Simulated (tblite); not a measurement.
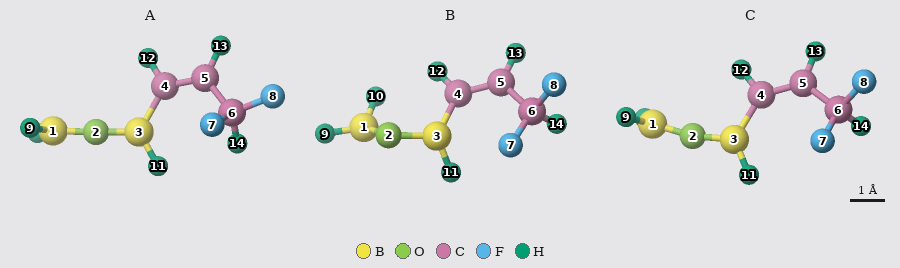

3 geometries from one relaxation of C₃H₆B₂F₂O, in shuffled order. The picture is a ball-and-stick view, seen at a tilt.

All numbers below come from GFN2-xTB geometry optimisation, gas phase (tblite 0.8.0). 

### Order the frames from highest to lowest energy.

B, C, A. They are steps 0, 29, 104, at +47.4 kcal/mol, +3.49 kcal/mol relative to the last. After 104 geometry steps the energy has fallen by 47.4 kcal/mol. The atom that moves furthest after the best rigid fit is H10 (1.63 Å). Largest moves by element: H 1.63 Å, O 1.12 Å, F 0.90 Å, B 0.74 Å, C 0.31 Å. Some distances before and after: B1–O2 1.476 → 1.295 Å, O2–B3 1.463 → 1.298 Å, B3–H11 1.207 → 1.180 Å, B1–H10 1.196 → 1.180 Å. Bond angles that change, for instance: B1–O2–B3 112.0° → 178.3°, C5–C6–H14 103.5° → 113.7°, O2–B3–H11 113.5° → 119.4°. Among other motions, groups turn about C5–C6 by about 60°.

Run time: the GFN2-xTB geometry optimisation behind this (14 atoms in its input) took 0.55 s of wall time on one thread of Arm Neoverse V1, with a peak memory of 0.18 GiB. The host was shared, so the time is rough.
